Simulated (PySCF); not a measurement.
**C₃H₄F₃NSi: density, localisation and related maps**

```yaml
atoms:
  - { symbol: C, position_ang: [-1.4074, -0.2398, 0.3574] }
  - { symbol: C, position_ang: [-0.1944, 0.1327, -0.5162] }
  - { symbol: C, position_ang: [-0.1349, 1.5690, -0.6536] }
  - { symbol: N, position_ang: [-0.1116, 2.7072, -0.7461] }
  - { symbol: Si, position_ang: [1.4359, -0.5427, 0.1676] }
  - { symbol: F, position_ang: [1.3929, -2.1222, 0.3009] }
  - { symbol: F, position_ang: [2.6954, -0.2290, -0.7374] }
  - { symbol: F, position_ang: [1.7921, -0.0147, 1.6156] }
  - { symbol: H, position_ang: [-1.4927, -1.3206, 0.4392] }
  - { symbol: H, position_ang: [-2.3216, 0.1521, -0.0840] }
  - { symbol: H, position_ang: [-1.3025, 0.1784, 1.3558] }
  - { symbol: H, position_ang: [-0.3500, -0.2711, -1.5252] }
```

Geometry: GFN2-xTB.

Computed with PySCF, B3LYP/def2-SVPD, SCF density, gas phase.

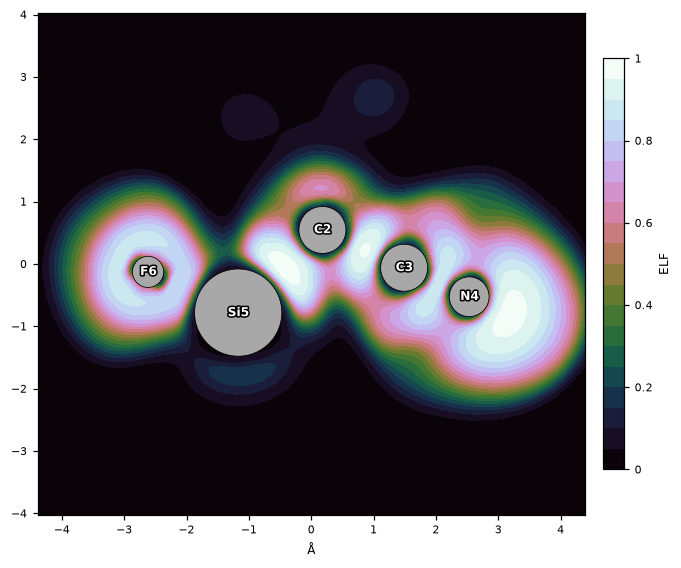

Figure 1. ELF on the plane of atoms C2, Si5 and F6. Grey discs cover the atomic cores.

Q: What do the fields say about this system?

A: Atoms in the plane: C, N, Si and F.
C–N (1.14 Å): the ELF peaks at about 0.85 between the atoms: a short, multiple covalent bond.
C–C (1.44 Å): the ELF peaks at about 0.95 between the atoms: a covalent bond.
Si–F (1.59 Å): the ELF peaks at about 0.85 in the valence shell of F, 0.6 Å from its nucleus, and is about 0.50 at the midpoint.
C–Si (1.89 Å): the ELF peaks at about 1 between the atoms, as expected for localised, covalent bonding.
The ELF also peaks beside N4 and F6, away from the bonds: lone-pair regions.

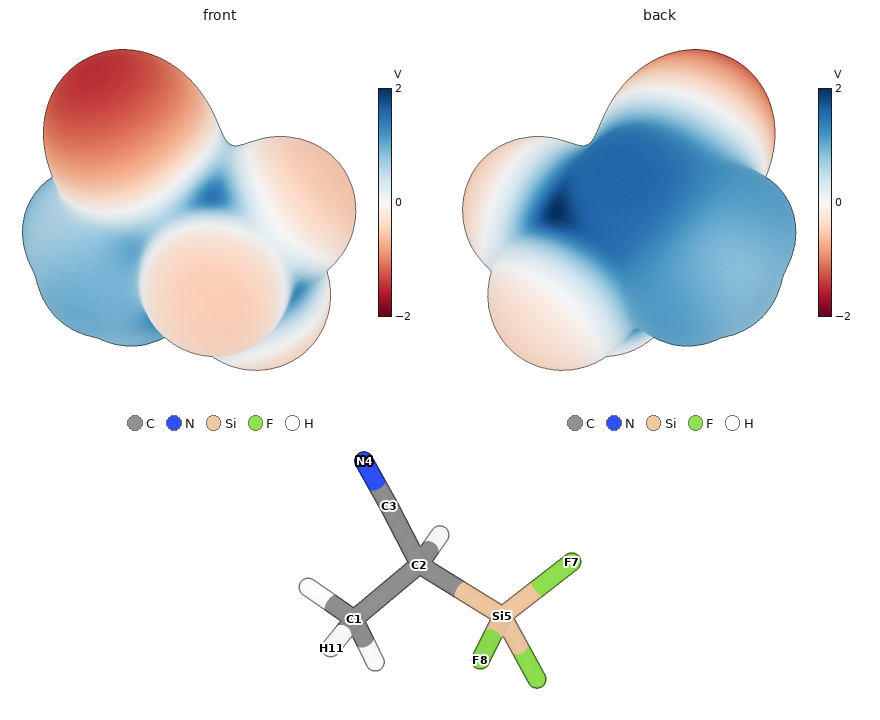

Figure 2. The electrostatic potential painted on the density surface at 0.001 e/bohr³, seen from the front and from behind; the colour scale runs from red (negative) to blue (positive). The bare structure is drawn below in the same view.

Q: Where is the surface potential most negative and most positive?

A: The most negative region (about −1.5 V) lies over N4, the most positive (about +1.8 V) over Si5. N4 is a likely acceptor of a hydrogen bond.

The TDDFT B3LYP/def2-SVPD run behind this (12 atoms in its input) took 76 s of wall time on one thread of Arm Neoverse N1, with a peak memory of 0.83 GiB. The host was shared, so the time is rough.
